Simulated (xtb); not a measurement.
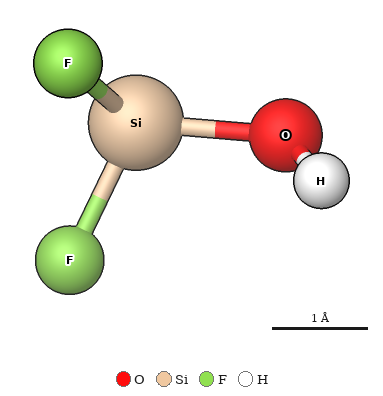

The input geometry (ball-and-stick view, seen at a tilt). Bond lengths as drawn: F–Si 1.61 Å, H–O 0.96 Å and O–Si 1.60 Å.

# Frequency calculation of SiHOF$_{2}$

- system: SiHOF$_{2}$, multiplicity 2
- method: GFN2-xTB (xtb 6.7.1 later snapshot)

The geometry was optimised with GFN2-xTB.

The input (mol.xyz):
```
5

O     -0.34382600     1.13900800     0.12644400
Si    -0.13960300    -0.37259300     0.60152200
F      1.39621700    -0.81915600     0.44717600
F     -0.83142500    -1.39437400    -0.42774200
H     -0.08146300     1.44711500    -0.74739900
```

File .CHRG:
```
0
```

File .UHF:
```
1
```

File detailed.inp:
```
$hess
   sccacc=100
$end
```

Hardware: 1 thread of Arm Neoverse V1, 24 GiB of memory available, shared host.

Launch command:
```bash
xtb mol.xyz -I detailed.inp --hess | tee out.txt
```

The program's output:
```
* xtb version 6.7.1
   ID    Z sym.   atoms
    1    8 O      1
    2   14 Si     2
    3    9 F      3, 4
    4    1 H      5

           -------------------------------------------------
          |                Calculation Setup                |
           -------------------------------------------------

          program call               : xtb mol.xyz -I detailed.inp --hess
          coordinate file            : mol.xyz
          omp threads                :                     1

           -------------------------------------------------
          |                 G F N 2 - x T B                 |
           -------------------------------------------------

      * Hamiltonian:
        H0-scaling (s, p, d)           1.850000    2.230000    2.230000
        zeta-weighting                 0.500000
      * Dispersion:
        s8                             2.700000
        a1                             0.520000
        a2                             5.000000
        s9                             5.000000
      * Repulsion:
        kExp                           1.500000    1.000000
        rExp                           1.000000
      * Coulomb:
        alpha                          2.000000
        third order                    shell-resolved
        anisotropic                    true
        a3                             3.000000
        a5                             4.000000
        cn-shift                       1.200000
        cn-exp                         4.000000
        max-rad                        5.000000

          ...................................................
          :                      SETUP                      :
          :.................................................:
          :  # basis functions                  23          :
          :  # atomic orbitals                  22          :
          :  # shells                           10          :
          :  # electrons                        25          :
          :  max. iterations                   250          :
          :  Hamiltonian                  GFN2-xTB          :
          :  restarted?                      false          :
          :  GBSA solvation                  false          :
          :  PC potential                    false          :
          :  electronic temp.          300.0000000     K    :
          :  accuracy                    1.0000000          :
          :  -> integral cutoff          0.2500000E+02      :
          :  -> integral neglect         0.1000000E-07      :
          :  -> SCF convergence          0.1000000E-05 Eh   :
          :  -> wf. convergence          0.1000000E-03 e    :
          :  Broyden damping             0.4000000          :
          :  net charge                          0          :
          :  unpaired electrons                  1          :
          ...................................................

 iter      E             dE          RMSdq      gap      omega  full diag
   1    -15.9130916 -0.159131E+02  0.685E+00    4.97       0.0  T
   2    -15.9189957 -0.590402E-02  0.381E+00    5.03       1.0  T
   3    -15.9209800 -0.198437E-02  0.771E-01    5.10       1.0  T
   4    -15.9214256 -0.445614E-03  0.430E-01    5.08       1.0  T
   5    -15.9216397 -0.214098E-03  0.143E-01    5.08       1.0  T
   6    -15.9216375  0.224072E-05  0.802E-02    5.07       1.0  T
   7    -15.9216501 -0.126434E-04  0.146E-02    5.07       3.1  T
   8    -15.9216504 -0.224083E-06  0.250E-03    5.07      17.9  T
   9    -15.9216504 -0.883490E-08  0.196E-03    5.07      22.9  T
  10    -15.9216504 -0.371772E-08  0.611E-04    5.07      73.1  T
  11    -15.9216504 -0.732724E-09  0.311E-05    5.07    1436.7  T

   *** convergence criteria satisfied after 11 iterations ***

         #    Occupation            Energy/Eh            Energy/eV
      -------------------------------------------------------------
         1        2.0000           -0.8884014             -24.1746
       ...           ...                  ...                  ...
         7        2.0000           -0.5372556             -14.6195
         8        2.0000           -0.5276650             -14.3585
         9        2.0000           -0.5197505             -14.1431
        10        2.0000           -0.5105122             -13.8917
        11        2.0000           -0.5060483             -13.7703
        12        2.0000           -0.4996205             -13.5954
        13        1.0000           -0.3440942              -9.3633 (HOMO)
        14                         -0.1576845              -4.2908 (LUMO)
        15                         -0.1514307              -4.1206
        16                         -0.0430969              -1.1727
        17                          0.0495848               1.3493
        18                          0.0498236               1.3558
       ...                                ...                  ...
        22                          0.9227860              25.1103
      -------------------------------------------------------------
                  HL-Gap            0.1864097 Eh            5.0725 eV
             Fermi-level           -0.3363734 Eh           -9.1532 eV

 SCC (total)                   0 d,  0 h,  0 min,  0.003 sec
 SCC setup                      ...        0 min,  0.000 sec (  2.100%)
 Dispersion                     ...        0 min,  0.000 sec (  0.749%)
 classical contributions        ...        0 min,  0.000 sec (  0.194%)
 integral evaluation            ...        0 min,  0.000 sec ( 13.018%)
 iterations                     ...        0 min,  0.002 sec ( 59.304%)
 molecular gradient             ...        0 min,  0.001 sec ( 19.751%)
 printout                       ...        0 min,  0.000 sec (  4.458%)

         :::::::::::::::::::::::::::::::::::::::::::::::::::::
         ::                     SUMMARY                     ::
         :::::::::::::::::::::::::::::::::::::::::::::::::::::
         :: total energy             -15.864864049608 Eh    ::
         :: gradient norm              0.000079380840 Eh/a0 ::
         :: HOMO-LUMO gap              5.072465843523 eV    ::
         ::.................................................::
         :: SCC energy               -15.921650241839 Eh    ::
         :: -> isotropic ES            0.051999882256 Eh    ::
         :: -> anisotropic ES         -0.000101229239 Eh    ::
         :: -> anisotropic XC         -0.002967282007 Eh    ::
         :: -> dispersion             -0.001916486328 Eh    ::
         :: repulsion energy           0.056786192232 Eh    ::
         :: add. restraining           0.000000000000 Eh    ::
         :: total charge               0.000000000000 e     ::
         :::::::::::::::::::::::::::::::::::::::::::::::::::::

           -------------------------------------------------
          |                Numerical Hessian                |
           -------------------------------------------------
step length          :   0.00500
SCC accuracy         : 100.00000
Hessian scale factor :   1.00000
frozen atoms in %    :   0.00000    0
RMS gradient         :   0.00008
estimated CPU  time      0.00 min

writing file <hessian>, containing the non-mass-weighted Hessian matrix in atomic units (Eₕ/Bohr²).

 projected vibrational frequencies (cm⁻¹)
eigval :       -0.00    -0.00    -0.00     0.00     0.00     0.00
eigval :      172.23   237.61   286.18   302.23   761.08   819.15
eigval :      832.63   983.29  3464.25
           -------------------------------------------------
          |                Property Printout                |
           -------------------------------------------------

    * Orbital Energies and Occupations

         #    Occupation            Energy/Eh            Energy/eV
      -------------------------------------------------------------
         1        2.0000           -0.8884014             -24.1746
         2        2.0000           -0.8128375             -22.1184
         3        2.0000           -0.7306582             -19.8822
         4        2.0000           -0.6483038             -17.6412
         5        2.0000           -0.5795097             -15.7693
         6        2.0000           -0.5419875             -14.7482
         7        2.0000           -0.5372556             -14.6195
         8        2.0000           -0.5276650             -14.3585
         9        2.0000           -0.5197506             -14.1431
        10        2.0000           -0.5105123             -13.8917
        11        2.0000           -0.5060482             -13.7703
        12        2.0000           -0.4996203             -13.5954
        13        1.0000           -0.3440943              -9.3633 (HOMO)
        14                         -0.1576846              -4.2908 (LUMO)
        15                         -0.1514307              -4.1206
        16                         -0.0430969              -1.1727
        17                          0.0495848               1.3493
        18                          0.0498235               1.3558
        19                          0.1345031               3.6600
        20                          0.4488884              12.2149
        21                          0.8809302              23.9713
        22                          0.9227859              25.1103
      -------------------------------------------------------------
                  HL-Gap            0.1864097 Eh            5.0725 eV
             Fermi-level           -0.3363734 Eh           -9.1532 eV

     #   Z          covCN         q      C6AA      α(0)
     1   8          1.575    -0.430    21.480     6.254
     2  14          2.184     0.596   174.408    28.234
     3   9          0.705    -0.245    11.727     4.043
     4   9          0.705    -0.245    11.727     4.044
     5   1          0.809     0.325     0.651     1.267

 Mol. C6AA /au·bohr⁶  :        609.943429
 Mol. C8AA /au·bohr⁸  :      25363.560989
 Mol. α(0) /au        :         43.841955

Wiberg/Mayer (AO) data.
largest (>0.10) Wiberg bond orders for each atom

 ---------------------------------------------------------------------------
     #   Z sym  total        # sym  WBO       # sym  WBO       # sym  WBO
 ---------------------------------------------------------------------------
     1   8      2.219 --     2      1.251     5      0.853
     2  14      3.490 --     1      1.251     3      1.101     4      1.101
     3   9      1.211 --     2      1.101
     4   9      1.211 --     2      1.101
     5   1      0.894 --     1      0.853
 ---------------------------------------------------------------------------

Topologies differ in total number of bonds
Writing topology from bond orders to xtbtopo.mol

molecular dipole:
                 x           y           z       tot (Debye)
 q only:       -0.190       0.570       0.107
   full:       -0.109       0.625      -0.135       1.650
molecular quadrupole (traceless):
                xx          xy          yy          xz          yz          zz
 q only:       -2.195       0.841      -0.865      -1.351      -3.230       3.061
  q+dip:       -2.548       1.043      -0.960      -1.487      -3.917       3.508
   full:       -2.570       1.193      -0.930      -1.367      -4.275       3.500

           -------------------------------------------------
          |               Frequency Printout                |
           -------------------------------------------------
 projected vibrational frequencies (cm⁻¹)
eigval :       -0.00    -0.00    -0.00     0.00     0.00     0.00
eigval :      172.23   237.61   286.18   302.23   761.08   819.15
eigval :      832.63   983.29  3464.25
 reduced masses (amu)
    1:     17.64    2:     16.31    3:     10.82    4:     18.72    5:     15.97    6:      8.54
    7:      1.69    8:     14.81    9:      2.49   10:      7.44   11:      3.08   12:      1.84
   13:     20.19   14:     11.08   15:      1.06
 IR intensities (km·mol⁻¹)
    1:      0.57    2:      0.19    3:      0.53    4:      0.37    5:      0.11    6:      1.15
Molecule has the following symmetry elements: (sigma)
It seems to be the Cs point group
    7:     30.20    8:     31.48    9:    155.88   10:     75.54   11:      7.17   12:    267.50
   13:    290.16   14:    239.24   15:      8.08
 Raman intensities (Ä⁴*amu⁻¹)
    1:      0.00    2:      0.00    3:      0.00    4:      0.00    5:      0.00    6:      0.00
    7:      0.00    8:      0.00    9:      0.00   10:      0.00   11:      0.00   12:      0.00
   13:      0.00   14:      0.00   15:      0.00
 output can be read by thermo (or use thermo option).
 writing <g98.out> molden fake output.
 recommended (thermochemical) frequency scaling factor: 1.0
           -------------------------------------------------
          |             Thermodynamic Functions             |
           -------------------------------------------------

cs  symmetry found (for desy threshold:  0.10E+00) used in thermo

          ...................................................
          :                      SETUP                      :
          :.................................................:
          :  # frequencies                           9      :
          :  # imaginary freq.                       0      :
          :  linear?                             false      :
          :  only rotor calc.                    false      :
          :  symmetry                               cs      :
          :  rotational number                       1      :
          :  scaling factor                  1.0000000      :
          :  rotor cutoff                   50.0000000 cm⁻¹ :
          :  imag. cutoff                  -20.0000000 cm⁻¹ :
          :.................................................:

    mode    ω/cm⁻¹     T·S(HO)/kcal·mol⁻¹    T·S(FR)/kcal·mol⁻¹   T·S(vib)
   ------------------------------------------------------------------------
       1    172.23    -0.71884 ( 99.29%)    -0.68982 (  0.71%)    -0.71863
       2    237.61    -0.54284 ( 99.80%)    -0.59458 (  0.20%)    -0.54294
       3    286.18    -0.44617 ( 99.91%)    -0.53953 (  0.09%)    -0.44626
   ------------------------------------------------------------------------

   temp. (K)  partition function   enthalpy   heat capacity  entropy
                                   cal/mol     cal/K/mol   cal/K/mol   J/K/mol
 298.15  VIB   4.86                 1403.749      9.351      7.849
         ROT  0.582E+05              888.727      2.981     24.784
         INT  0.283E+06             2292.476     12.332     32.633
         TR   0.232E+26             1481.212      4.968     39.166
         TOT                        3773.6886    17.2995    71.7989   300.4067

       T/K    H(0)-H(T)+PV         H(T)/Eh          T*S/Eh         G(T)/Eh
   ------------------------------------------------------------------------
    298.15    0.601376E-02    0.239171E-01    0.341140E-01   -0.101969E-01
   ------------------------------------------------------------------------

         :::::::::::::::::::::::::::::::::::::::::::::::::::::
         ::                  THERMODYNAMIC                  ::
         :::::::::::::::::::::::::::::::::::::::::::::::::::::
         :: total free energy         -15.875060947686 Eh   ::
         ::.................................................::
         :: total energy              -15.864864049608 Eh   ::
         :: zero point energy           0.017903328457 Eh   ::
         :: G(RRHO) w/o ZPVE           -0.028100226535 Eh   ::
         :: G(RRHO) contrib.           -0.010196898078 Eh   ::
         :::::::::::::::::::::::::::::::::::::::::::::::::::::

           -------------------------------------------------
          | TOTAL ENERGY              -15.864864049608 Eh   |
          | TOTAL ENTHALPY            -15.840946965611 Eh   |
          | TOTAL FREE ENERGY         -15.875060947686 Eh   |
          | GRADIENT NORM               0.000079325557 Eh/α |
          | HOMO-LUMO GAP               5.072465812384 eV   |
           -------------------------------------------------

------------------------------------------------------------------------
------------------------------------------------------------------------
 total:
 *  cpu-time:     0 d,  0 h,  0 min,  0.051 sec
 * ratio c/w:     1.000 speedup
 SCF:
 *  cpu-time:     0 d,  0 h,  0 min,  0.003 sec
 * ratio c/w:     1.000 speedup
 analytical hessian:
 *  cpu-time:     0 d,  0 h,  0 min,  0.041 sec
 * ratio c/w:     1.000 speedup
```

File vibspectrum:
```
$vibrational spectrum
#  mode     symmetry     wave number   IR intensity    selection rules
#                         cm**(-1)      (km*mol⁻¹)        IR
     1                      -0.00         0.00000          -
     2                      -0.00         0.00000          -
     3                      -0.00         0.00000          -
     4                       0.00         0.00000          -
     5                       0.00         0.00000          -
     6                       0.00         0.00000          -
     7        a            172.23        30.20245         YES
     8        a            237.61        31.48058         YES
     9        a            286.18       155.87959         YES
    10        a            302.23        75.53872         YES
    11        a            761.08         7.16984         YES
    12        a            819.15       267.49629         YES
    13        a            832.63       290.15545         YES
    14        a            983.29       239.23616         YES
    15        a           3464.25         8.08462         YES
$end
```

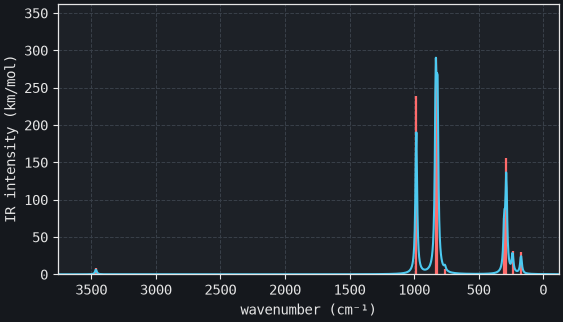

Harmonic infrared spectrum, unscaled: sticks (degenerate modes added up, dark ones marked on the axis) with a Lorentzian envelope of 16 cm⁻¹ full width, scaled to the tallest stick. 9 modes from 172 to 3464 cm⁻¹, none imaginary. The strongest line is at 833 cm⁻¹ (290 km/mol). All modes, in cm⁻¹ (km/mol): 172 (30), 238 (31), 286 (156), 302 (76), 761 (7.2), 819 (267), 833 (290), 983 (239), 3464 (8.1).

Results in brief:

```tsv
quantity	value
outcome	converged
electrons treated	25
total energy	−15.864864 hartree
dispersion energy	−0.001916 hartree
basis functions	23
zero-point energy	0.017903 hartree
dipole moment	1.65 D
wavenumbers, lowest and highest	172 and 3464 cm⁻¹
peak memory	0.072 GiB
```

Settings noted for this run: method = gfn2-xtb; task = frequencies; x = {"hess_scc_accuracy": 100}; geo = {"prev": "A"}. These settings are looser than, or depart from, a standard set-up, so the numbers are not reference values for this system. Also noted for this run: no spin polarisation: high-spin states lie too high.
